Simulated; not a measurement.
# One crystal, many levels of theory: TeWS (2H monolayer (Janus)), part 2 of 2

Wanted: a ladder of band gaps for TeWS (2H monolayer (Janus)), from density functionals to G0W0.

Density functionals, hybrids and G0W0, plane waves, PAW. Known limits of the many-body steps: finite bands, screening cutoff and k mesh; no spin-orbit coupling in G0W0; screening cutoff under 40 eV in some runs; crude mesh.

So far. Step 5 (PBE0 on the 6×6×1 mesh): Over mesh and listed points the gap is 2.533 eV, from k = Γ to k = (0.200, 0.200, 0.000). The least direct gap found is 2.833 eV, at k = (0.333, 0.333, 0.000). On the 6×6×1 mesh alone the same run gives 2.569 eV, so that mesh misses an edge of PBE0: 2.569 − 2.533 = +0.036 eV. PBE0 against HSE06: 2.533 − 1.851 = +0.682 eV, with the same mesh, files and cutoff, and both edges at the same k points. The program's warnings for this run: xc potential rough in thin density.

In doubt: masses and optical values from hybrid runs of this build are listed as unsure (step 7), which bears on the screening that GW takes from such a start.

### Step 7. G0W0@HSE06, 6×6×1 mesh, 257 empty bands, screening to 54 eV, PAW set soft_1 files

This step: G0W0 on HSE06, plane waves, PAW; PAW set soft_1.

input.yaml reads:

```yaml
crystal:
  lattice:
    - [3.3167093228, 0.0, 0.0]
    - [-1.6583546614, 2.8723545305, 0.0]
    - [0.0, 0.0, 30.0]
  atoms:
    - { symbol: W, position: [0.3333333333, 0.6666666667, 0.5071411286] }
    - { symbol: S, position: [0.6666666667, 0.3333333333, 0.5563709437] }
    - { symbol: Te, position: [0.6666666667, 0.3333333333, 0.4436290563] }
  periodic: [true, true, false]
kpoints:
  mp_grid: { grid: [6, 6, 1] }
hamiltonian:
  xc: hse06
  pseudopotentials: { kind: paw, paw: { folder: soft_1 } }
scf:
  occupations: { method: fixed }
gw:
  n_empty_bands: 257
  ecut_chi: 54.0
  qp_bands: [v2, c2]
  qp_kpoints: band_edges
  screening: { model: contour_deformation }
```

Run with:

```
> dft run input.yaml --threads 4 --pin off --max-ram 17510MiB --backend cpu --events-out ev --progress --plain --runs-dir out
```

Numbers of over 12 decimals in the logs are rounded to 6 here.

The log of the run:

```text
[...]
Crystal: 3 atoms, lattice volume = 285.803 Å³
Basis set: ecut = 420 eV, 5657 PW (Γ)
Bands: 22, of which v1, the nominal top of the filled ones, is band 18 counted from 1 (17 counted from 0)
Symmetry: 6 space group operations
[...]
k-points: 7 of 36 (time reversal used)
[...]
1    19     -2.7287   -12.2200    -3.2227   -15.9552  0.7701    -2.2101    -2.2162  root
     1    20     -1.9861   -13.6859    -3.4689   -17.7052  0.7496    -1.4278    -1.4357  root
[...]
6    17     -7.9684   -18.7519     2.2051   -16.7507  0.7417    -7.7654    -7.7645  root
     6    18     -5.6769   -17.7393     0.5449   -17.3462  0.7607    -5.5254    -5.5250  root
     6    19     -3.5045   -15.0772    -3.3023   -18.9770  0.7556    -2.8997    -2.9071  root
     6    20     -2.3159   -12.7007    -3.5195   -16.7169  0.7617    -1.8131    -1.8193  root
[key lines of the parts left out:]
Free energy (F): -18274.992378 eV
Fermi energy:    -5.414283 eV
```

Run time: 3.4 min. Hardware: 4 threads of Arm Neoverse V2, shared host; peak memory 4 GiB.

Numbers from this step:

```
bands summed                                    : 275
plane waves in the screening matrix             : 209
G0W0 gap over the corrected points              : 2.293 eV
k of the valence top                            : 0, 0, 0
k of the conduction bottom                      : 0.1667, 0.1667, 0
starting gap on the mesh                        : 1.888 eV
Z at the valence top                            : 0.7590
Z at the conduction bottom                      : 0.7696
least direct G0W0 gap over the corrected points : 2.618 eV
```

Over all 7 irreducible mesh points the G0W0 gap is 2.293 eV, from k = Γ to k = (0.167, 0.167, 0.000). The HSE06 gap of this run on the mesh is 1.888 eV. The two states that bound the G0W0 gap lie that far apart at the start, so the correction of the gap is 2.293 − 1.888 = +0.405 eV. G0W0@HSE06 against G0W0@PBEsol with 275 bands (a further run, in the table below): 2.293 − 2.069 = +0.224 eV, with the same mesh, files and cutoffs, and both edges at the same k points.

### Step 8. All levels together

Each gap is the least one over the points named; times are wall times on shared hosts, not benchmarks. A G0W0 time includes the run's own self-consistent start. Runs with listed points see these and the mesh alone, so an edge that moves elsewhere is missed. Rows marked * are further runs, not shown as steps, whose inputs differ from the G0W0 step on the same start in the columns given; solver thresholds can differ too.

```tsv
level	mesh	files, cutoff	bands summed, screening	points	gap (eV)	valence top	conduction bottom	least direct gap (eV)	time
PBEsol	6×6×1	soft_1 PAW, 420 eV	-	mesh and path	1.341	Γ	(0.200, 0.200, 0.000)	1.682	3.6 s
PBEsol+SOC	9×9×1	soft_1 PAW, 420 eV	-	mesh and path	1.208	(0.050, 0.000, 0.000)	(0.200, 0.200, 0.000)	1.432	25 s
HSE06	6×6×1	soft_1 PAW, 420 eV	-	mesh and listed points	1.851	Γ	(0.200, 0.200, 0.000)	2.172	52 s
PBE0	6×6×1	soft_1 PAW, 420 eV	-	mesh and listed points	2.533	Γ	(0.200, 0.200, 0.000)	2.833	52 s
G0W0@PBEsol*	6×6×1	soft_1 PAW, 420 eV	109, 27 eV	all 7 irreducible mesh points	2.070	Γ	(0.167, 0.167, 0.000)	2.380	19 s
G0W0@PBEsol*	6×6×1	soft_1 PAW, 420 eV	275, 54 eV	all 7 irreducible mesh points	2.069	Γ	(0.167, 0.167, 0.000)	2.380	70 s
G0W0@PBEsol	6×6×1	soft_1 PAW, 420 eV	572, 90 eV	all 7 irreducible mesh points	2.074	Γ	(0.167, 0.167, 0.000)	2.369	5.7 min
G0W0@PBEsol*	6×6×1	soft_1 PAW, 420 eV	1035, 135 eV	all 7 irreducible mesh points	2.086	Γ	(0.167, 0.167, 0.000)	2.363	25 min
G0W0@PBEsol*	9×9×1	soft_1 PAW, 420 eV	275, 54 eV	all 12 irreducible mesh points	2.143	Γ	(0.111, 0.222, 0.000)	2.391	3.5 min
G0W0@PBEsol*	3×3×1	soft_1 PAW, 420 eV	275, 54 eV	all 3 irreducible mesh points	2.070	Γ	(0.333, 0.333, 0.000)	2.242	18 s
G0W0@HSE06	6×6×1	soft_1 PAW, 420 eV	275, 54 eV	all 7 irreducible mesh points	2.293	Γ	(0.167, 0.167, 0.000)	2.618	3.4 min
```

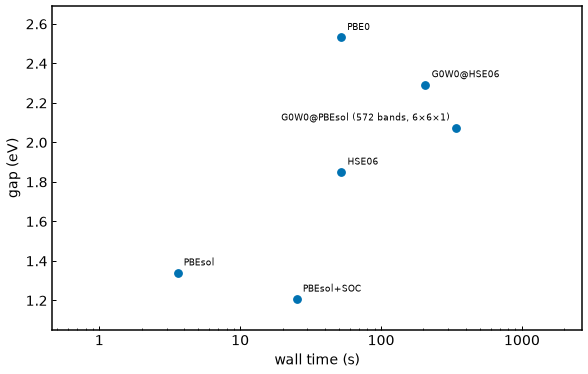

Gap against wall time for the runs shown as steps.

### Step 9. Outcome

```yaml
pbesol_over_mesh_and_path: 1.341 eV
pbesol_soc_over_mesh_and_path: 1.208 eV
hse06_over_mesh_and_listed_points: 1.851 eV
pbe0_over_mesh_and_listed_points: 2.533 eV
g0w0_pbesol_572_bands_6x6x1_over_all_7_irreducible_mesh_points: 2.074 eV
g0w0_hse06_over_all_7_irreducible_mesh_points: 2.293 eV
known_limits: finite bands, screening cutoff and k mesh; no spin-orbit coupling in G0W0; screening cutoff under 40 eV in some runs; crude mesh
```

**Reading.** The rows run from 1.208 eV (PBEsol+SOC) to 2.533 eV (PBE0). They differ in mesh, bands and screening cutoff of G0W0 and the points over which the gap was sought as well as in level, so only pairs that share these are like for like. HSE06 against PBEsol: 1.851 − 1.341 = +0.510 eV, with the same mesh, files and cutoff, and both edges at the same k points. PBE0 against HSE06: 2.533 − 1.851 = +0.682 eV, with the same mesh, files and cutoff, and both edges at the same k points. G0W0@HSE06 against G0W0@PBEsol with 275 bands: 2.293 − 2.069 = +0.224 eV, with the same mesh, files and cutoffs, and both edges at the same k points. G0W0@PBEsol (572 bands, 6×6×1) moves the gap of its own start on the mesh by 2.074 − 1.368 = +0.706 eV, between the same two levels. Over mesh and path, PBEsol puts the conduction bottom at k = (0.200, 0.200, 0.000), where no G0W0 correction was computed. The G0W0 gap over the whole zone is therefore not known from this run; at its settings it can only be equal to or under the 2.074 eV found, and no correction is carried over from another point. For the start itself the gap is 1.341 eV over mesh and path and 1.368 eV on the mesh of the G0W0 run. G0W0@HSE06 moves the gap of its own start on the mesh by 2.293 − 1.888 = +0.405 eV, between the same two levels. Over mesh and listed points, HSE06 puts the conduction bottom at k = (0.200, 0.200, 0.000), where no G0W0 correction was computed. The G0W0 gap over the whole zone is therefore not known from this run; at its settings it can only be equal to or under the 2.293 eV found, and no correction is carried over from another point. For the start itself the gap is 1.851 eV over mesh and listed points and 1.888 eV on the mesh of the G0W0 run. What spin-orbit coupling does to the G0W0 levels was not computed, so no sum with the G0W0 gap is formed. For G0W0@PBEsol: from 109 bands and 27 eV to 1035 bands and 135 eV the gap moves by 2.086 − 2.070 = +0.016 eV (rung by rung 2.070, 2.069, 2.074, 2.086 eV); bands and screening cutoff rise together, so their parts are not told apart. A line in one over the bands through the two highest rungs gives 2.086 + (2.086 − 2.074) × 572 / (1035 − 572) = 2.101 eV, and through the pair below 2.074 + (2.074 − 2.069) × 275 / (572 − 275) = 2.079 eV. The two agree within 0.03 eV and the same two states bound the gap in each rung, so 2.101 eV is taken as an estimate of the limit on this mesh. The other G0W0 rows are shown at one basis each (275 bands), so their distance from the limit is not known here. With the 9×9×1 mesh in place of the 6×6×1 mesh and all else as in the G0W0@PBEsol row with 275 bands, the gap differs by 2.143 − 2.069 = +0.074 eV, and that of the start by 1.387 − 1.368 = +0.019 eV; an edge lies at another k point, so this need not be the shift of one pair of states. With the 3×3×1 mesh in place of the 6×6×1 mesh and all else as in the G0W0@PBEsol row with 275 bands, the gap differs by 2.070 − 2.069 = +0.001 eV, and that of the start by 1.431 − 1.368 = +0.063 eV; an edge lies at another k point, so this need not be the shift of one pair of states. The G0W0 runs are scalar-relativistic. G0W0 is shown with one set of atomic data (soft_1 PAW), so the error from the files is not known here. A screening cutoff under 40 eV is crude: G0W0@PBEsol with 109 bands at 27 eV. The 3×3×1 mesh is crude for this cell: the images of its supercell lie only 10 Å apart.

[Paths, hosts, dates, memory and timing lines, banners, echoed tables and standing remarks are left out of the program output.]

[Logs are printed without paths, hosts, clocks, repeated set-up lines and the standing remarks that a program may print on its own settings, such as how far it seeks lower states.]

[Runs of the session that timed out or met a known fault of the program may be left out.]

[Cells called generated may have been cut or substituted from an entry of the Crystallography Open Database or the Materials Project.]

[Hosts, paths, dates, database ids (printed as entryN), source tags and the programs' standing remarks are cut or masked in the printed files.]
